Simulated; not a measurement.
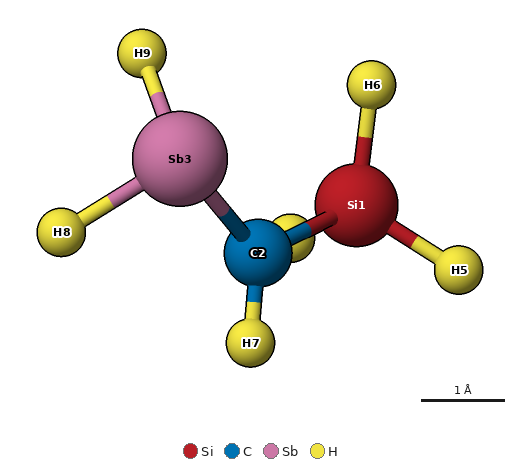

The structure as given in the input (ball-and-stick view, seen at a tilt; atoms are numbered from 1 in the order of the input). Sticks mark near contacts. Bond lengths as drawn: C–H 1.09 Å, C–Sb 2.13 Å, C–Si 1.95 Å, H–Sb 1.68 Å and H–Si 1.47 Å.

Run report: CH₆SbSi (charge +1), nudged elastic band

- system: CH₆SbSi, charge +1, SMILES [SiH3][CH+][SbH2]
- method: RHF/def2-SVP

One setting was made poor on purpose. It belongs to a series of runs on one base structure; here: band between the two ends. Figures and captions count atoms from 1; the log counts them from 0 in places.

**Log**
```
Engine: dft, x86_64-unknown-linux-gnu
Functional definition: HF
  exchange = exact_x
  correlation = 0
1036 factors; integrals over basis functions are off by at most 3.7e-4 eV
mean field evaluation 1: about -15479.8415 eV, gradient 3.4e1 eV
mean field evaluation 2: about -15479.9081 eV, gradient 3.4e1 eV
mean field evaluation 4: about -15484.8315 eV, gradient 4.9e0 eV
mean field evaluation 8: about -15485.1642 eV, gradient 2.9e-1 eV
mean field evaluation 16: about -15468.7294 eV, gradient 4.6e1 eV
mean field -15485.16611323 eV, -569.0693584385 hartree, gradient 2.9e-5 eV, S^2 0.000000; 0 other end points of the search recorded, 0 dependent functions left out
the calculation of the forces begins
reference -15485.16611323 eV, -569.0693584385 hartree; 24, 24 occupied and 64, 64 virtual orbitals, 1036 factors
1036 factors; integrals over basis functions are off by at most 3.8e-4 eV
mean field evaluation 32: about -15484.8308 eV, gradient 4.9e0 eV
mean field -15485.16614021 eV, -569.0693594302 hartree, gradient 3.0e-5 eV, S^2 0.000000; 0 other end points of the search recorded, 0 dependent functions left out
[... from here on the field's lines of each further geometry are left out, up to the last ...]
NEB iter   1: max|band force component| = 3.797e0 eV/Å  barrier→ = 0.9816 eV  barrier← = 0.9816 eV  Δτ_max = 0.0575 Å  (360 SCF iters)
NEB iter   2: max|band force component| = 1.643e0 eV/Å  barrier→ = 0.7550 eV  barrier← = 0.7551 eV  Δτ_max = 0.0659 Å  (184 SCF iters)
NEB iter   3: max|band force component| = 1.167e0 eV/Å  barrier→ = 0.6033 eV  barrier← = 0.6033 eV  Δτ_max = 0.0375 Å  (181 SCF iters)
NEB iter   4: max|band force component| = 8.278e-1 eV/Å  barrier→ = 0.5071 eV  barrier← = 0.5072 eV  Δτ_max = 0.0850 Å  (181 SCF iters)
NEB iter   5: max|band force component| = 7.162e-1 eV/Å  barrier→ = 0.3753 eV  barrier← = 0.3753 eV  Δτ_max = 0.1242 Å  (184 SCF iters)
NEB iter   6: max|band force component| = 1.425e0 eV/Å  barrier→ = 0.3021 eV  barrier← = 0.3021 eV  Δτ_max = 0.0253 Å  (181 SCF iters)
NEB iter   7: max|band force component| = 4.871e-1 eV/Å  barrier→ = 0.2853 eV  barrier← = 0.2853 eV  CI = image 3  Δτ_max = 0.0080 Å  (184 SCF iters)
NEB iter   8: max|band force component| = 3.447e-1 eV/Å  barrier→ = 0.2761 eV  barrier← = 0.2761 eV  CI = image 3  Δτ_max = 0.0505 Å  (148 SCF iters)
NEB iter   9: max|band force component| = 3.445e-1 eV/Å  barrier→ = 0.2487 eV  barrier← = 0.2488 eV  CI = image 3  Δτ_max = 0.0247 Å  (186 SCF iters)
NEB iter  10: max|band force component| = 1.050e0 eV/Å  barrier→ = 0.2577 eV  barrier← = 0.2577 eV  CI = image 3  Δτ_max = 0.0174 Å  (185 SCF iters)
NEB iter  11: max|band force component| = 2.336e-1 eV/Å  barrier→ = 0.2460 eV  barrier← = 0.2460 eV  CI = image 3  Δτ_max = 0.0038 Å  (170 SCF iters)
NEB iter  12: max|band force component| = 1.874e-1 eV/Å  barrier→ = 0.2445 eV  barrier← = 0.2446 eV  CI = image 3  Δτ_max = 0.0219 Å  (146 SCF iters)
NEB iter  13: max|band force component| = 1.460e-1 eV/Å  barrier→ = 0.2415 eV  barrier← = 0.2415 eV  CI = image 3  Δτ_max = 0.0126 Å  (172 SCF iters)
NEB iter  14: max|band force component| = 3.860e-1 eV/Å  barrier→ = 0.2429 eV  barrier← = 0.2429 eV  CI = image 3  Δτ_max = 0.0061 Å  (160 SCF iters)
NEB iter  15: max|band force component| = 1.067e-1 eV/Å  barrier→ = 0.2412 eV  barrier← = 0.2412 eV  CI = image 3  Δτ_max = 0.0024 Å  (146 SCF iters)
NEB iter  16: max|band force component| = 1.444e-1 eV/Å  barrier→ = 0.2412 eV  barrier← = 0.2412 eV  CI = image 3  Δτ_max = 0.0024 Å  (145 SCF iters)
NEB iter  17: max|band force component| = 9.396e-2 eV/Å  barrier→ = 0.2409 eV  barrier← = 0.2409 eV  CI = image 3  Δτ_max = 0.0051 Å  (139 SCF iters)
NEB iter  18: max|band force component| = 2.333e-1 eV/Å  barrier→ = 0.2414 eV  barrier← = 0.2414 eV  CI = image 3  Δτ_max = 0.0036 Å  (149 SCF iters)
NEB iter  19: max|band force component| = 7.966e-2 eV/Å  barrier→ = 0.2408 eV  barrier← = 0.2408 eV  CI = image 3  Δτ_max = 0.0021 Å  (135 SCF iters)
NEB iter  20: max|band force component| = 1.292e-1 eV/Å  barrier→ = 0.2410 eV  barrier← = 0.2410 eV  CI = image 3  Δτ_max = 0.0021 Å  (139 SCF iters)
NEB iter  21: max|band force component| = 7.785e-2 eV/Å  barrier→ = 0.2408 eV  barrier← = 0.2408 eV  CI = image 3  Δτ_max = 0.0038 Å  (136 SCF iters)
NEB iter  22: max|band force component| = 1.989e-1 eV/Å  barrier→ = 0.2413 eV  barrier← = 0.2413 eV  CI = image 3  Δτ_max = 0.0031 Å  (147 SCF iters)
NEB iter  23: max|band force component| = 7.513e-2 eV/Å  barrier→ = 0.2408 eV  barrier← = 0.2409 eV  CI = image 3  Δτ_max = 0.0020 Å  (138 SCF iters)
NEB iter  24: max|band force component| = 1.182e-1 eV/Å  barrier→ = 0.2410 eV  barrier← = 0.2410 eV  CI = image 3  Δτ_max = 0.0019 Å  (135 SCF iters)
NEB iter  25: max|band force component| = 7.196e-2 eV/Å  barrier→ = 0.2409 eV  barrier← = 0.2409 eV  CI = image 3  Δτ_max = 0.0035 Å  (135 SCF iters)
NEB iter  26: max|band force component| = 1.744e-1 eV/Å  barrier→ = 0.2413 eV  barrier← = 0.2413 eV  CI = image 3  Δτ_max = 0.0027 Å  (145 SCF iters)
NEB iter  27: max|band force component| = 6.804e-2 eV/Å  barrier→ = 0.2409 eV  barrier← = 0.2410 eV  CI = image 3  Δτ_max = 0.0018 Å  (135 SCF iters)
NEB iter  28: max|band force component| = 1.084e-1 eV/Å  barrier→ = 0.2411 eV  barrier← = 0.2411 eV  CI = image 3  Δτ_max = 0.0017 Å  (132 SCF iters)
NEB iter  29: max|band force component| = 6.505e-2 eV/Å  barrier→ = 0.2410 eV  barrier← = 0.2410 eV  CI = image 3  Δτ_max = 0.0031 Å  (134 SCF iters)
NEB iter  30: max|band force component| = 1.549e-1 eV/Å  barrier→ = 0.2413 eV  barrier← = 0.2413 eV  CI = image 3  Δτ_max = 0.0024 Å  (141 SCF iters)
NEB iter  31: max|band force component| = 6.142e-2 eV/Å  barrier→ = 0.2410 eV  barrier← = 0.2411 eV  CI = image 3  Δτ_max = 0.0017 Å  (131 SCF iters)
NEB iter  32: max|band force component| = 9.991e-2 eV/Å  barrier→ = 0.2412 eV  barrier← = 0.2412 eV  CI = image 3  Δτ_max = 0.0016 Å  (132 SCF iters)
NEB iter  33: max|band force component| = 5.874e-2 eV/Å  barrier→ = 0.2411 eV  barrier← = 0.2411 eV  CI = image 3  Δτ_max = 0.0027 Å  (134 SCF iters)
NEB iter  34: max|band force component| = 1.389e-1 eV/Å  barrier→ = 0.2413 eV  barrier← = 0.2413 eV  CI = image 3  Δτ_max = 0.0022 Å  (141 SCF iters)
NEB iter  35: max|band force component| = 5.553e-2 eV/Å  barrier→ = 0.2411 eV  barrier← = 0.2411 eV  CI = image 3  Δτ_max = 0.0016 Å  (129 SCF iters)
NEB iter  36: max|band force component| = 9.257e-2 eV/Å  barrier→ = 0.2412 eV  barrier← = 0.2412 eV  CI = image 3  Δτ_max = 0.0015 Å  (133 SCF iters)
NEB iter  37: max|band force component| = 5.322e-2 eV/Å  barrier→ = 0.2411 eV  barrier← = 0.2412 eV  CI = image 3  Δτ_max = 0.0024 Å  (131 SCF iters)
NEB iter  38: max|band force component| = 1.256e-1 eV/Å  barrier→ = 0.2413 eV  barrier← = 0.2414 eV  CI = image 3  Δτ_max = 0.0020 Å  (142 SCF iters)
NEB iter  39: max|band force component| = 5.053e-2 eV/Å  barrier→ = 0.2412 eV  barrier← = 0.2412 eV  CI = image 3  Δτ_max = 0.0014 Å  (130 SCF iters)
NEB iter  40: max|band force component| = 8.618e-2 eV/Å  barrier→ = 0.2413 eV  barrier← = 0.2413 eV  CI = image 3  Δτ_max = 0.0014 Å  (132 SCF iters)
the calculation of the forces begins
reference -15485.15813507 eV, -569.0690652466 hartree; 24, 24 occupied and 64, 64 virtual orbitals, 1036 factors
1036 factors; integrals over basis functions are off by at most 3.7e-4 eV
mean field evaluation 1440: about -15484.9249 eV, gradient 3.5e-2 eV
mean field -15484.92492667 eV, -569.0604949960 hartree, gradient 2.5e-5 eV, S^2 0.000000; 1 other end points of the search recorded, 0 dependent functions left out
the calculation of the forces begins
reference -15484.92492667 eV, -569.0604949960 hartree; 24, 24 occupied and 64, 64 virtual orbitals, 1036 factors
NEB iter  41: max|band force component| = 4.906e-2 eV/Å  barrier→ = 0.2412 eV  barrier← = 0.2412 eV  CI = image 3  Δτ_max = 0.0000 Å  (337 SCF iters)
```

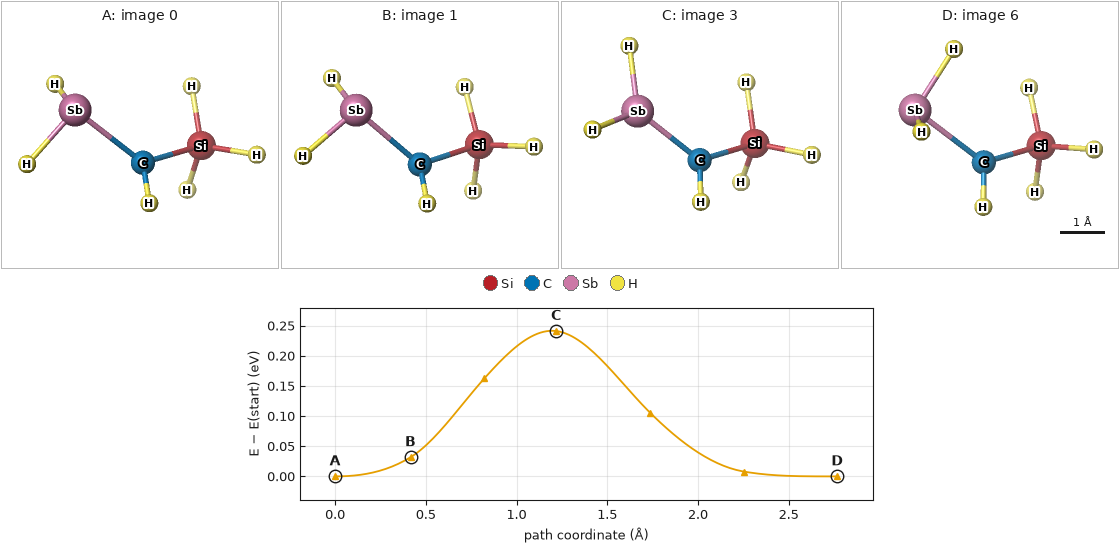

Images of the last band (counted from 0; ball-and-stick, seen at a tilt) above the energy along the path; the line is a cubic interpolation that uses the forces. The highest image is number 3, 0.241 eV above the start and 0.241 eV above the end (the climbing image); start and end have the same energy. The path is 2.77 Å long. The band converged in 41 iterations.

```
Total energy: -15484.92492667 eV, -569.0604949960 hartree
Atom 0 at    -0.641164     1.160421    -0.886092 Å, force    -0.001762     0.002743    -0.001801 eV/Å
Atom 1 at     0.362754    -0.423240    -0.448845 Å, force     0.003829    -0.008547    -0.022162 eV/Å
Atom 2 at     0.581763    -1.199491     1.297906 Å, force    -0.020659    -0.019202     0.009277 eV/Å
Atom 3 at    -1.822183     0.703293    -1.635965 Å, force     0.004469     0.009256    -0.016718 eV/Å
Atom 4 at     0.257998     2.003536    -1.688008 Å, force     0.001917     0.007358     0.004907 eV/Å
Atom 5 at    -1.004722     1.777617     0.402746 Å, force    -0.009691    -0.003309    -0.004417 eV/Å
Atom 6 at     0.835389    -0.991362    -1.247907 Å, force    -0.012931     0.005171     0.015173 eV/Å
Atom 7 at     1.473586    -2.564010     1.566970 Å, force     0.009846     0.006873     0.006198 eV/Å
Atom 8 at    -0.043402    -0.466763     2.639205 Å, force     0.024980    -0.000343     0.009542 eV/Å
Dipole moment:     0.128818    -0.229439     0.177920 e Å
this run last wrote the band of iteration 41 to [file]
```

**The last band as extended XYZ (Å, eV, eV/Å)**
```
9
Properties=species:S:1:pos:R:3:forces:R:3 image=0 energy=-15485.16611
Si   -0.6336    1.1772   -0.8492    0.0094  -0.0051   0.0020
C     0.4663   -0.3490   -0.3376   -0.0117   0.0142  -0.0052
Sb    1.1465   -0.9596    1.5900    0.0005  -0.0115   0.0043
H    -1.7868    0.4784   -1.4458    0.0017  -0.0006   0.0022
H     0.1775    1.9292   -1.8187   -0.0036  -0.0029   0.0036
H    -0.9539    1.9205    0.3754    0.0001  -0.0025  -0.0016
H     0.9069   -0.8989   -1.1725    0.0029  -0.0024  -0.0038
H     0.9992   -2.6106    1.2906    0.0017   0.0064   0.0006
H    -0.3220   -0.6873    2.3678   -0.0010   0.0045  -0.0021
9
Properties=species:S:1:pos:R:3:forces:R:3 image=1 energy=-15485.13431
Si   -0.6441    1.1737   -0.8668   -0.0105   0.0002   0.0080
C     0.3672   -0.4245   -0.3929    0.0198   0.0165   0.0336
Sb    1.0786   -0.9421    1.4943    0.1536   0.0611   0.0780
H    -1.7992    0.6132   -1.5877    0.0061  -0.0277   0.0010
H     0.2557    1.9718   -1.7144    0.0061  -0.0210   0.0022
H    -0.9954    1.8281    0.4003   -0.0177   0.0165  -0.0040
H     0.8340   -0.9609   -1.2221   -0.0398  -0.0151   0.0103
H     1.1630   -2.6155    1.4282   -0.0930   0.0142  -0.0546
H    -0.2596   -0.6439    2.4611   -0.0247  -0.0447  -0.0744
9
Properties=species:S:1:pos:R:3:forces:R:3 image=2 energy=-15485.00365
Si   -0.6393    1.1680   -0.8818   -0.0075   0.0044   0.0006
C     0.3167   -0.4562   -0.4395   -0.0525  -0.0345   0.0129
Sb    0.8551   -1.0352    1.3671    0.2730   0.1596   0.0697
H    -1.8080    0.6869   -1.6368    0.0058  -0.0103  -0.0119
H     0.2681    2.0020   -1.6836    0.0054  -0.0066   0.0032
H    -1.0041    1.7858    0.4038   -0.0089   0.0052  -0.0029
H     0.8366   -0.9780   -1.2429   -0.0297  -0.0066   0.0012
H     1.3404   -2.6146    1.5278   -0.1125  -0.0344  -0.0298
H    -0.1656   -0.5587    2.5860   -0.0731  -0.0769  -0.0430
9
Properties=species:S:1:pos:R:3:forces:R:3 image=3 energy=-15484.92493
Si   -0.6412    1.1604   -0.8861   -0.0018   0.0027  -0.0018
C     0.3628   -0.4232   -0.4488    0.0038  -0.0085  -0.0222
Sb    0.5818   -1.1995    1.2979   -0.0207  -0.0192   0.0093
H    -1.8222    0.7033   -1.6360    0.0045   0.0093  -0.0167
H     0.2580    2.0035   -1.6880    0.0019   0.0074   0.0049
H    -1.0047    1.7776    0.4027   -0.0097  -0.0033  -0.0044
H     0.8354   -0.9914   -1.2479   -0.0129   0.0052   0.0152
H     1.4736   -2.5640    1.5670    0.0098   0.0069   0.0062
H    -0.0434   -0.4668    2.6392    0.0250  -0.0003   0.0095
9
Properties=species:S:1:pos:R:3:forces:R:3 image=4 energy=-15485.06057
Si   -0.6478    1.1689   -0.8764    0.0015   0.0130   0.0049
C     0.3691   -0.4225   -0.4143    0.0179   0.0144   0.0327
Sb    0.2593   -1.4419    1.3239   -0.2475  -0.1877   0.0129
H    -1.7968    0.6954   -1.6654    0.0221  -0.0141  -0.0122
H     0.3043    1.9784   -1.6519    0.0219  -0.0053   0.0082
H    -1.0430    1.7823    0.4000   -0.0181   0.0153  -0.0047
H     0.7916   -0.9948   -1.2418    0.0025   0.0186   0.0079
H     1.6038   -2.4034    1.5361    0.0782   0.1031  -0.0174
H     0.1594   -0.3624    2.5896    0.1214   0.0427  -0.0323
9
Properties=species:S:1:pos:R:3:forces:R:3 image=5 energy=-15485.15813
Si   -0.6536    1.1675   -0.8568    0.0033   0.0039   0.0039
C     0.2452   -0.4969   -0.3797   -0.0200  -0.0083   0.0137
Sb    0.1370   -1.5735    1.4419   -0.0365  -0.0410   0.0217
H    -1.7144    0.7334   -1.7817    0.0123  -0.0085  -0.0045
H     0.4195    1.9436   -1.4983    0.0116  -0.0029   0.0053
H    -1.1594    1.7542    0.3900   -0.0081   0.0117  -0.0036
H     0.6866   -1.0439   -1.2164    0.0045   0.0067   0.0127
H     1.6886   -2.2216    1.4269    0.0092   0.0371  -0.0249
H     0.3505   -0.2627    2.4741    0.0237   0.0013  -0.0242
9
Properties=species:S:1:pos:R:3:forces:R:3 image=6 energy=-15485.16614
Si   -0.6750    1.1488   -0.8499   -0.0031   0.0009  -0.0060
C     0.1359   -0.5550   -0.3653   -0.0059  -0.0057   0.0066
Sb    0.1781   -1.5568    1.5182   -0.0009   0.0012   0.0037
H    -1.6008    0.8401   -1.9498   -0.0002   0.0009  -0.0011
H     0.5260    1.8950   -1.2672    0.0049   0.0031  -0.0026
H    -1.3226    1.6865    0.3524   -0.0028   0.0002   0.0039
H     0.5133   -1.1434   -1.2048    0.0045   0.0019  -0.0050
H     1.7470   -2.1433    1.3455    0.0031  -0.0040  -0.0016
H     0.4981   -0.1719    2.4210    0.0005   0.0014   0.0020
```

This output came from the following input.

**Input**
```yaml
crystal:
  periodic: [false, false, false]
  atoms:
    - { symbol: Si, position_ang: [-0.633633, 1.177162, -0.849212] }
    - { symbol: C, position_ang: [0.466344, -0.349036, -0.337591] }
    - { symbol: Sb, position_ang: [1.146508, -0.959554, 1.590049] }
    - { symbol: H, position_ang: [-1.786847, 0.478401, -1.445807] }
    - { symbol: H, position_ang: [0.177459, 1.929202, -1.818716] }
    - { symbol: H, position_ang: [-0.953863, 1.920545, 0.37543] }
    - { symbol: H, position_ang: [0.906865, -0.898901, -1.172498] }
    - { symbol: H, position_ang: [0.99921, -2.610565, 1.290595] }
    - { symbol: H, position_ang: [-0.322024, -0.687254, 2.36776] }
total_charge: 1
basis:
  gaussian: { orbitals: def2-SVP }
hamiltonian:
  xc: hf
neb:
  order_check: false
  images: 5
  f_tol: 0.05
  max_iterations: 60
  max_displacement: 0.5
  optimiser: lbfgs
  final_atoms:
    - { symbol: Si, position_ang: [-0.6749804, 1.14875132, -0.84989662] }
    - { symbol: C, position_ang: [0.13588157, -0.55501181, -0.36531535] }
    - { symbol: Sb, position_ang: [0.1781049, -1.55681529, 1.51820582] }
    - { symbol: H, position_ang: [-1.60083046, 0.8401284, -1.94976866] }
    - { symbol: H, position_ang: [0.52600932, 1.89499264, -1.26724714] }
    - { symbol: H, position_ang: [-1.3225737, 1.68653019, 0.35236389] }
    - { symbol: H, position_ang: [0.51332996, -1.14344163, -1.20480414] }
    - { symbol: H, position_ang: [1.74700201, -2.1432719, 1.34547385] }
    - { symbol: H, position_ang: [0.4980758, -0.17186192, 2.42099835] }
  initial_path:
    images:
      - { positions_ang: [[-0.633633, 1.177162, -0.849212], [0.466344, -0.349036, -0.337591], [1.146508, -0.959554, 1.590049], [-1.786847, 0.478401, -1.445807], [0.177459, 1.929202, -1.818716], [-0.953863, 1.920545, 0.37543], [0.906865, -0.898901, -1.172498], [0.99921, -2.610565, 1.290595], [-0.322024, -0.687254, 2.36776]] }
      - { positions_ang: [[-0.62835596, 1.17118119, -0.8416503], [0.39703073, -0.39205207, -0.35440818], [0.96336364, -1.05620471, 1.54695589], [-1.77716423, 0.51685435, -1.48381401], [0.22035804, 1.92337288, -1.76972144], [-0.96443898, 1.87786774, 0.39708027], [0.89463323, -0.90395836, -1.17245749], [1.18058879, -2.61175391, 1.27381836], [-0.28599627, -0.5253071, 2.4042069]] }
      - { positions_ang: [[-0.62307892, 1.16520039, -0.83408859], [0.32771747, -0.43506815, -0.37122536], [0.78021928, -1.15285542, 1.50386277], [-1.76748146, 0.55530769, -1.52182102], [0.26325709, 1.91754375, -1.72072688], [-0.97501496, 1.83519048, 0.41873054], [0.88240146, -0.90901573, -1.17241698], [1.36196757, -2.61294281, 1.25704171], [-0.24996853, -0.3633602, 2.44065381]] }
      - { positions_ang: [[-0.61780188, 1.15921958, -0.82652689], [0.2584042, -0.47808422, -0.38804254], [0.59707493, -1.24950613, 1.46076966], [-1.75779869, 0.59376104, -1.55982802], [0.30615613, 1.91171463, -1.67173232], [-0.98559093, 1.79251322, 0.44038081], [0.8701697, -0.91407309, -1.17237647], [1.54334636, -2.61413172, 1.24026507], [-0.2139408, -0.2014133, 2.47710071]] }
      - { positions_ang: [[-0.63686139, 1.15573016, -0.8343168], [0.21756332, -0.50372675, -0.38046681], [0.45741825, -1.35194252, 1.47991505], [-1.70547595, 0.67588349, -1.68980824], [0.37944053, 1.90614063, -1.53690393], [-1.09791852, 1.75718555, 0.41104183], [0.75122312, -0.99052927, -1.1831857], [1.61123158, -2.45717845, 1.27533466], [0.02339807, -0.19156284, 2.45839992]] }
      - { positions_ang: [[-0.65592089, 1.15224074, -0.84210671], [0.17672245, -0.52936928, -0.37289108], [0.31776157, -1.4543789, 1.49906043], [-1.65315321, 0.75800594, -1.81978845], [0.45272492, 1.90056664, -1.40207553], [-1.21024611, 1.72185787, 0.38170286], [0.63227654, -1.06698545, -1.19399492], [1.67911679, -2.30022518, 1.31040426], [0.26073693, -0.18171238, 2.43969914]] }
      - { positions_ang: [[-0.6749804, 1.14875132, -0.84989662], [0.13588157, -0.55501181, -0.36531535], [0.1781049, -1.55681529, 1.51820582], [-1.60083046, 0.8401284, -1.94976866], [0.52600932, 1.89499264, -1.26724714], [-1.3225737, 1.68653019, 0.35236389], [0.51332996, -1.14344163, -1.20480414], [1.74700201, -2.1432719, 1.34547385], [0.4980758, -0.17186192, 2.42099835]] }
```

Launch command:
```bash
dft run input.yaml --threads 1 --pin off --max-ram 2048MiB --backend cpu --events-out ev --progress --plain --runs-dir out
```

**Summary**

```json
{"quantity": "outcome", "value": "converged"}
{"quantity": "barrier, forward", "value": "0.241 eV"}
{"quantity": "barrier, backward", "value": "0.241 eV"}
{"quantity": "hardware", "value": "1 thread of Intel Xeon (Sapphire Rapids), 16 GiB of memory available, shared host"}
{"quantity": "wall time", "value": "6.3 min"}
{"quantity": "peak memory", "value": "0.2 GiB"}
```

A deliberately poor setting: step length. The order of the saddle point was not checked.
